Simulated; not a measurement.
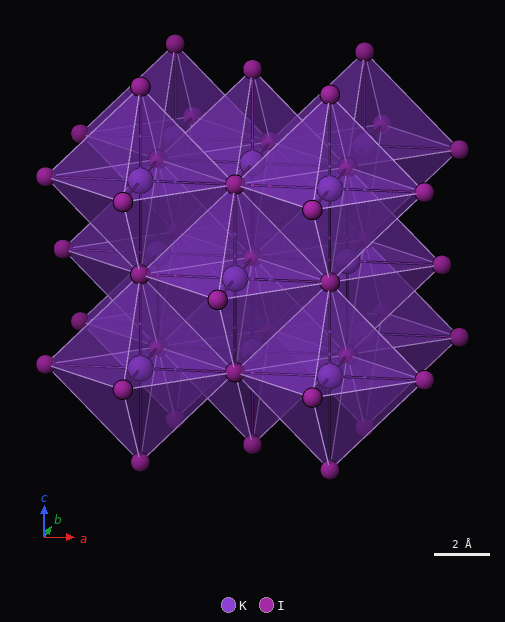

Figure 1. The structure (polyhedral view of the cell 4 times as large as that of the calculation, set on its symmetry axes, seen slightly off an axis; polyhedra are completed across the faces of the cell).

Wannier-function calculation, with input and output: KI

KI (2 atoms in the cell), computed with maximally localised Wannier functions of HSE06 bands, plane waves, PAW, no spin polarisation (unnamed code).

The structure was built on a prototype by a generator. The geometry comes from this level: r2SCAN. It belongs to a series of runs on one base structure; here: cation s and anion p, disentangled.

**The input**
```yaml
crystal:
  lattice:
    - [0.0, 3.5442843396, 3.5442843396]
    - [3.5442843396, 0.0, 3.5442843396]
    - [3.5442843396, 3.5442843396, 0.0]
  atoms:
    - { symbol: K, position: [0.0, 0.0, 0.0] }
    - { symbol: I, position: [0.5, 0.5, 0.5] }
kpoints:
  mp_grid: { grid: [4, 4, 4] }
  band_path:
    path:
      - [0.0, 0.0, 0.0]
      - [0.5, 0.0, 0.5]
      - [0.625, 0.25, 0.625]
      - [0.375, 0.375, 0.75]
      - [0.5, 0.5, 0.5]
      - [0.5, 0.25, 0.75]
    npoints: 1
hamiltonian:
  xc: hse06
scf:
  occupations: { method: fixed }
  n_extra_bands: 6
output:
  forces: false
  stress: false
  eigenvalues: true
  wannier:
    kmesh: [4, 4, 4]
    projections: [{ species: K, l: s }, { species: I, l: p }]
    minimise: true
    write_hr: true
    conv_tol: 1.0e-08
    max_iter: 3000
    disentanglement: { window: [-8.53, 18.42], frozen_window: [-5.53, 7.22] }
```

**File wannier.win**
```
! dft wannier90 interface
! projections by site (counted from 0) and shell: 0 4S, 1 5P
! states of the run's bands (counted from 1): 1-28
num_bands = 28
num_wann  = 4
num_iter  = 2000
conv_tol = 1e-8
conv_window = 5
dis_win_min = -8.53
dis_win_max = 18.42
dis_froz_min = -5.53
dis_froz_max = 7.22
dis_num_iter = 10000
guiding_centres = true
write_hr = true

begin unit_cell_cart
Ang
                      0.0             3.5442843396             3.5442843396
             3.5442843396                      0.0             3.5442843396
             3.5442843396             3.5442843396                      0.0
end unit_cell_cart

begin atoms_frac
K                        0.0                      0.0                      0.0
I                        0.5                      0.5                      0.5
end atoms_frac

mp_grid = 4 4 4
```

Machine: 4 threads of Arm Neoverse V2, 24 GiB of memory available, shared host.

Launched with:
```bash
dft run input.yaml --threads 4 --pin off --max-ram 3686MiB --backend cpu --events-out ev --progress --plain --runs-dir out
```

**What the program printed**
```
scf.n_extra_bands = 6 over 13 filled bands (N_el = 26.0): the run solves 19 bands
Engine: dft, aarch64-unknown-linux-gnu
Pseudopotentials: kind: paw
Pseudopotential: K, paw, valence charge 9, recommended cutoff 420 eV (normal), K.paw
Pseudopotential: I, paw, valence charge 17, recommended cutoff 420 eV (normal), I.paw
Functional definition: HSE06
  parameter a = 0.25
  parameter omega = 0.11/bohr
  exchange = pbe_x - a*pbe_x_sr(omega) + a*exact_x_sr(omega)
  correlation = pbe_c
davidson cushion auto → on  (no smearing: the cushion is to keep the highest requested band from converging to the state above it; pin scf.eigensolver.cushion to override)
Crystal: 2 atoms, lattice volume = 89.046 Å³
Basis set: ecut = 420 eV, 1807 PW (Γ)
Bands: 19, of which v1, the nominal top of the filled ones, is band 13 counted from 1 (12 counted from 0)
Symmetry: 48 space group operations
Space group: Fm-3m (ITA 225), of the structure as read, at distance tolerance 4.5e-5 Å
k-points: 8 of 64
Non-local potential: K, projectors of the file, l = 0: 3, l = 1: 2, l = 2: 2
Non-local potential: I, projectors of the file, l = 0: 2, l = 1: 2, l = 2: 2, l = 3: 2
PAW form: soft (Blöchl's): semilocal exchange-correlation on the pseudo side does not see the compensation charge
PAW frozen core: K, regenerated for the run's functional, and the local potential with it (the file was generated under x = pbe(κ = 0.804, μ = 0.2195149727645171), c = pbe(β = 0.06672455060314922))
PAW frozen core: I, regenerated for the run's functional, and the local potential with it (the file was generated under x = pbe(κ = 0.804, μ = 0.2195149727645171), c = pbe(β = 0.06672455060314922))
PAW one-centre angular grid: K, 110 points (default); XC on 64 Gauss nodes
PAW one-centre angular grid: I, 590 points (default); XC on 96 Gauss nodes
Initial density: superposition of atomic densities (neutral atoms: chi_scale 0, normalization atom), corrected by the library's trained network
Initial wavefunctions: pseudopotential atomic-orbital guess
Functional: x = pbe(κ = 0.804, μ = 0.2195149727645171), c = pbe(β = 0.06672455060314922), warm-up for x = pbe(κ = 0.804, μ = 0.2195149727645171) + 0.25 (exact − pbe) at short range (hse, ω = 0.20786987370883472 Å⁻¹), c = pbe(β = 0.06672455060314922); HSE06 as pw.x's `hse` composes it (authors' and Libxc's form: `xc: wpbeh`)
SCF iter   1: F=—  HF=-9053.691710 eV  |F-HF|=—  |Δ(HF+E_count)|=         —  Δρ=4.08e-4  dr2=1.69e-4  ethr=1.77e-3  ⟨swp⟩=2.2  Hψ=1189  notcnv=0
preconditioner: auto → none  [insulator: Δε(μ)=3.936 eV  Ē_g=14.313 eV  n_scr=14 (ndim 8)  ℏωp=14.7 eV  f_vac=0.141]
iter 2 solved again at ethr=1.75e-8 eV; its pass at ethr=6.52e-7 eV (dr2=4.55e-6 eV) is discarded
SCF iter   2: F=-9053.691763 eV  HF=-9053.691737 eV  |F-HF|=2.66e-5  |Δ(HF+E_count)|=   2.70e-5  Δρ=8.87e-5  dr2=4.57e-6  ethr=1.75e-8  ⟨swp⟩=3.2  Hψ=903  notcnv=0
SCF 1 stopped early in 2 iterations: F = -9053.691763 eV  dr2 = 4.57e-6
  greatest PAW one-centre occupation: 0.999 electrons in one spin orbital (limit 2), on the I atom at site 1 (counted from 0), in its partial waves of l = 2
Initial density: handed on by an earlier stage of this run
Initial wavefunctions: those handed on with the density
Functional: x = pbe(κ = 0.804, μ = 0.2195149727645171) + 0.25 (exact − pbe) at short range (hse, ω = 0.20786987370883472 Å⁻¹), c = pbe(β = 0.06672455060314922); HSE06 as pw.x's `hse` composes it (authors' and Libxc's form: `xc: wpbeh`)
Exchange kernel: α = 0.2500, screened, ω = 0.2079 Å⁻¹, Wigner–Seitz truncation, v(0) = 1044.1137 eV·Å³, q-mesh 4×4×4, nearest image of the exchange supercell L = 20.05 Å, pair-density grid 18×18×18, without the augmentation charges, whose exchange is taken in its separable form by FFT convolution over the k-point mesh (sized by the pseudopotential files, 30×30×30 at the most), smooth part of the exact exchange by density-matrix convolution
Frozen-core exchange: fock
SCF iter   1: F=—  HF=-9059.426013 eV  |F-HF|=—  |Δ(HF+E_count)|=         —  Δρ=1.57e-3  dr2=2.36e-3  ethr=1.76e-7  ⟨swp⟩=9.6  Hψ=919  notcnv=0
preconditioner: auto → none  [insulator: Δε(μ)=4.930 eV  Ē_g=16.060 eV  n_scr=14 (ndim 8)  ℏωp=14.7 eV  f_vac=0.141]
SCF iter   2: F=—  HF=-9059.425575 eV  |F-HF|=—  |Δ(HF+E_count)|=   4.38e-4  Δρ=7.16e-4  dr2=4.66e-4  ethr=1.76e-7  ⟨swp⟩=5.0  Hψ=563  notcnv=0
SCF iter   3: F=—  HF=-9059.427655 eV  |F-HF|=—  |Δ(HF+E_count)|=   2.08e-3  Δρ=2.75e-4  dr2=6.91e-5  ethr=1.76e-7  ⟨swp⟩=5.8  Hψ=604  notcnv=0
SCF iter   4: F=—  HF=-9059.427658 eV  |F-HF|=—  |Δ(HF+E_count)|=   3.38e-6  Δρ=7.27e-5  dr2=4.20e-6  ethr=1.76e-7  ⟨swp⟩=3.8  Hψ=429  notcnv=0
SCF iter   5: F=-9059.427681 eV  HF=-9059.427681 eV  |F-HF|=7.32e-9  |Δ(HF+E_count)|=   2.27e-5  Δρ=2.34e-5  dr2=3.01e-7  ethr=9.41e-9  ⟨swp⟩=6.0  Hψ=544  notcnv=0
SCF 2 stopped early in 5 iterations: F = -9059.427681 eV  dr2 = 3.01e-7
hybrid outer 1: dexx = +2.272e-3 eV, tail = 6.40e-6 eV
Exchange kernel: α = 0.2500, screened, ω = 0.2079 Å⁻¹, Wigner–Seitz truncation, v(0) = 1044.1137 eV·Å³, q-mesh 4×4×4, nearest image of the exchange supercell L = 20.05 Å, pair-density grid 18×18×18, without the augmentation charges, whose exchange is taken in its separable form by FFT convolution over the k-point mesh (sized by the pseudopotential files, 30×30×30 at the most), smooth part of the exact exchange by density-matrix convolution
Frozen-core exchange: fock
SCF iter   1: F=—  HF=-9059.427684 eV  |F-HF|=—  |Δ(HF+E_count)|=         —  Δρ=2.69e-5  dr2=3.92e-7  ethr=1.23e-7  ⟨swp⟩=4.5  Hψ=427  notcnv=0
preconditioner: auto → none  [insulator: Δε(μ)=4.941 eV  Ē_g=16.067 eV  n_scr=14 (ndim 8)  ℏωp=14.7 eV  f_vac=0.149]
iter 2 solved again at ethr=9.94e-11 eV; its pass at ethr=1.41e-9 eV (dr2=2.58e-8 eV) is discarded
SCF iter   2: F=-9059.427684 eV  HF=-9059.427684 eV  |F-HF|=1.33e-8  |Δ(HF+E_count)|=   1.28e-7  Δρ=1.04e-5  dr2=2.96e-8  ethr=9.94e-11  ⟨swp⟩=2.8  Hψ=800  notcnv=0
SCF 3 converged in 2 iterations: F = -9059.427684 eV  dr2 = 2.96e-8
hybrid outer 2: dexx = +7.321e-8 eV, tail = 7.12e-8 eV, Δε = 2.40e-3 eV (about 3.06e-4 eV left of the loop's levels)
NSCF: frozen V_eff on 6 k-points
NSCF: frozen V_eff on 11 k-points
the Wannier pass solved 11 of the 64 points of its mesh, and has the states at the others by symmetry: states obtained by the crystal's operations at points that were solved too leave a residual of 2.03e-13 eV (read by the count's bands and the next), within 6.67e-6 eV
NSCF: frozen V_eff on 11 k-points
the Wannier pass solved 11 of the 64 points of its mesh, and has the states at the others by symmetry: states obtained by the crystal's operations at points that were solved too leave a residual of 3.70e-13 eV (read by the count's bands and the next), within 6.67e-6 eV
NSCF: frozen V_eff on 11 k-points
the Wannier pass solved 11 of the 64 points of its mesh, and has the states at the others by symmetry: states obtained by the crystal's operations at points that were solved too leave a residual of 2.93e-13 eV (read by the count's bands and the next), within 6.67e-6 eV
NSCF: frozen V_eff on 11 k-points
the Wannier pass solved 11 of the 64 points of its mesh, and has the states at the others by symmetry: states obtained by the crystal's operations at points that were solved too leave a residual of 2.58e-13 eV (read by the count's bands and the next), within 6.67e-6 eV
hybrid SCF converged: 2 outer / 7 inner (+2 warm-up), last move |dexx| = 7.32e-8 eV, tail = 7.12e-8 eV
Stability not checked: this state was not tested for a lower state beside it, because the functional holds exact exchange (a hybrid, or Hartree-Fock), whose exchange loop this test does not read (fock_operator; see scf.lower_state_search)
Free energy (F): -9059.427684 eV
Frozen-core exchange: fock
Harris-Foulkes:  -9059.427684 eV  (|F-HF|=1.33e-8)
Internal energy: -9059.427684 eV  (E = F + TS)
E sigma→0 (E₀):  -9059.427684 eV
Fermi energy:    1.474704 eV
--- Per-component energies (eV) ---
  E_band       = -577.208325
  E_kinetic    = 442.943260
  E_local      = -2841.125438  (includes V_loc(G=0)·N_el)
  E_nonlocal   = -77.782728
  E_hartree    = 1346.797963
  E_xc         = -211.455001
  E_vxc        = -234.043816  (∫ρ·V_xc dr)
  E_exx        = -74.324621  (= α·E_x^exact, valence–valence)
  E_paw        = -5582.266933  (= ΣΔE_a)
  E_vpaw       = -412.140387  (= ΣTr[D̂ρ^β])
  E_aug_tail   = 0.000007  (compensation charges beyond the density's cutoff)
  E_ewald      = -2061.715546
  E_core_change = -0.498648  (= ΣΔE_core)
  E_smearing   = -0.000000  (= −TS)
  E_closure    = -0.000000  (closes the sum)
  Σ components = -9059.427684   (vs F -9059.427684, Δ=1.82e-12)
--- Band table (eV; the first three rows and the last of 8) ---
  k-point 0: bands = ["-43.5368", "-43.5368", "-43.5338", "-43.5338", "-43.5338", "-29.3479", "-11.4821", "-11.4821", "-11.4821", "-9.8859", "1.4747", "1.4747", "1.4747", "6.4156", "9.1183", "9.1183", "9.1183", "9.9562", "9.9562"]
  k-point 1: bands = ["-43.5368", "-43.5368", "-43.5338", "-43.5338", "-43.5338", "-29.3469", "-11.5648", "-11.4826", "-11.4826", "-9.7292", "0.7017", "1.2968", "1.2968", "7.5174", "9.1293", "9.7535", "9.7535", "10.6581", "10.6581"]
  k-point 2: bands = ["-43.5367", "-43.5367", "-43.5338", "-43.5338", "-43.5338", "-29.3459", "-11.6365", "-11.4831", "-11.4831", "-9.5804", "0.1056", "1.1331", "1.1331", "7.9570", "10.3460", "10.7035", "10.7035", "11.5689", "11.5689"]
  k-point 7: bands = ["-43.5368", "-43.5367", "-43.5338", "-43.5338", "-43.5338", "-29.3452", "-11.5344", "-11.5140", "-11.5140", "-9.6595", "0.7113", "0.7113", "0.8584", "9.0030", "9.0030", "9.2050", "10.8835", "11.6113", "12.6502"]
Wannier search: line search 1 of at most 3000: gauge-dependent spread (as the search counts it) 0.2493429 Å², largest recent change 1.0e-1 Å² and fall left 1.4e-4 Å² against conv_tol 1.0e-8 Å², 0 stops escaped
```

**File bands.tsv**
```
# k_distance	band_0	band_1	band_2	band_3	band_4	band_5	band_6	band_7	band_8	band_9	band_10	band_11	band_12	band_13	band_14	band_15	band_16	band_17	band_18
# fermi_ev = 1.474704
# lock_threshold_ev = 1e-6
# [0, 0, 0] at k_distance = 0.000000
# [0.5, 0, 0.5] at k_distance = 0.886383
# [0.625, 0.25, 0.625] at k_distance = 1.199766
# [0.375, 0.375, 0.75] at k_distance = 1.742563
# [0.5, 0.5, 0.5] at k_distance = 2.285359
# [0.5, 0.25, 0.75] at k_distance = 2.912126
# levels_relative_to = fermi_ev
# free_energy_ev = -9059.427684
# largest_residual_norms_ev = 4.131e-5 2.974e-5 3.073e-5 3.301e-5 3.318e-5 1.234e-4 2.807e-4 4.158e-4 4.301e-4 1.274e-4 4.181e-4 6.263e-4 1.937e-3 9.256e-4 1.151e-3 1.768e-3 1.179e-3 2.320e-3 3.106e-3
0.000000	-45.011487	-45.011487	-45.008537	-45.008537	-45.008537	-30.822640	-12.956759	-12.956759	-12.956759	-11.360617	0.000000	0.000000	0.000000	4.940850	7.643546	7.643546	7.643546	8.481484	8.481484
0.886383	-45.011460	-45.011395	-45.008505	-45.008505	-45.008484	-30.819841	-13.002380	-12.975261	-12.975261	-11.196952	-1.053321	-0.389193	-0.389193	5.944221	6.811015	9.474550	9.848791	10.148162	11.130811
1.199766	-45.011451	-45.011417	-45.008514	-45.008497	-45.008494	-30.819918	-13.021491	-12.994470	-12.968549	-11.137859	-0.899731	-0.781990	-0.398297	6.637136	7.705616	8.699869	9.592912	9.836870	10.338541
1.742563	-45.011451	-45.011417	-45.008514	-45.008497	-45.008494	-30.819918	-13.021491	-12.994470	-12.968549	-11.137859	-0.899731	-0.781990	-0.398297	6.637136	7.705616	8.699869	9.592912	9.836870	10.338541
2.285359	-45.011441	-45.011441	-45.008501	-45.008501	-45.008475	-30.820577	-13.111236	-12.957829	-12.957829	-11.055083	-1.369094	-0.341589	-0.341589	6.482282	8.871290	9.228786	9.228786	10.094158	10.094158
2.912126	-45.011456	-45.011417	-45.008510	-45.008499	-45.008499	-30.819860	-13.009133	-12.988666	-12.988666	-11.134183	-0.763398	-0.763398	-0.616326	7.528325	7.528325	7.730305	9.408804	10.136551	11.175488
```

**File wannier.spreads.toml**
```
omega_i_ang2 = 11.150779065231248
omega_d_ang2 = 0.000000000000000000000000006024932065465959
omega_od_ang2 = 0.2276692055099823
omega_total_ang2 = 11.37844827074123
least_projectability = 0.6144752577877971
b_vectors_match_mmn = true
n_iter = 21
converged = true
rejected_fitted_steps = 0
dis_converged = true
dis_n_iter = 72
dis_n_moved = 0
dis_level_miss = 0.007939600974814833

[[wannier]]
r = [3.544284339599993, 3.5442843395999994, 3.5442843395999946]
spread = 2.175646483612205

[[wannier]]
r = [3.5442843395999906, 3.544284339599994, 3.5442843396000008]
spread = 2.1756464913666704

[[wannier]]
r = [3.544284339599989, 3.5442843396000008, 3.5442843396000048]
spread = 2.1756467625053446

[[wannier]]
r = [-0.00000000000009651834774497042, 0.00000000000018146734658650482, 0.00000000000019153541239078]
spread = 4.851508533257354

[[curvature_check]]
after_line_search = 8
omega_tilde_before_ang2 = 0.2491815896874757
krylov_steps = 11
lowest_ritz_value_ang2 = -0.04840013887526684
residual_ang2 = 1.182486923881897e-12
settled = true
first_negative_step = 2
curvature_along_ang2 = -0.04840013887526682
angle_rad = 1.04420766925326
omega_tilde_after_ang2 = 0.22772738345577553
outcome = "escaped"

[[curvature_check]]
after_line_search = 21
omega_tilde_before_ang2 = 0.2276692055099823
krylov_steps = 20
lowest_ritz_value_ang2 = 0.010754360483034908
residual_ang2 = 5.60606578288604e-11
settled = true
outcome = "no-negative-curvature"
```

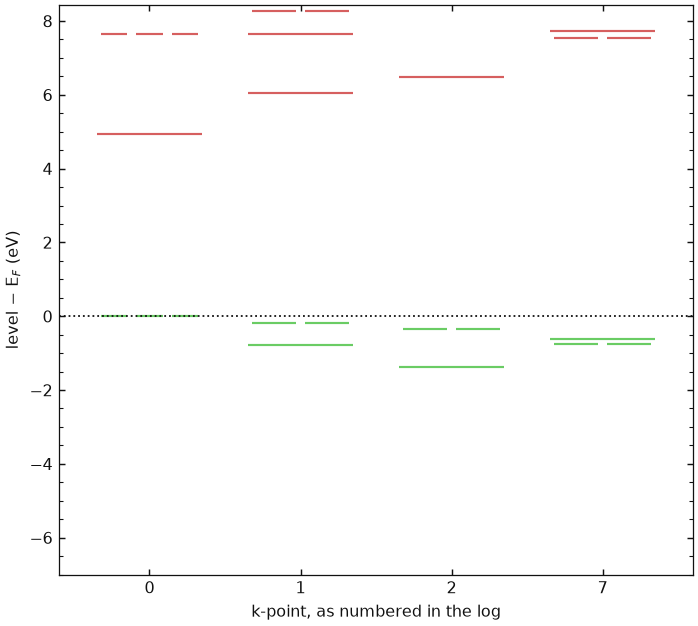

Figure 2. Kohn–Sham levels near the Fermi level (dotted) at the few k-points that the log prints; levels within 0.02 eV of each other stand side by side. Among these points the highest filled and lowest empty levels are 4.94 eV apart, which is the gap on the mesh.

**Summary**

- outcome: converged
- space group (tolerance 0.01 Å): Fm-3m (225)
- electrons treated: 26
- free energy: −9059.4277 eV
- total spread of the Wannier functions: 11.378 Å²
- Fermi energy: 1.475 eV
- gap on the k-point mesh: 4.94 eV
- wall time: 82 s (CPU time 5 min)
- peak memory: 1.1 GiB
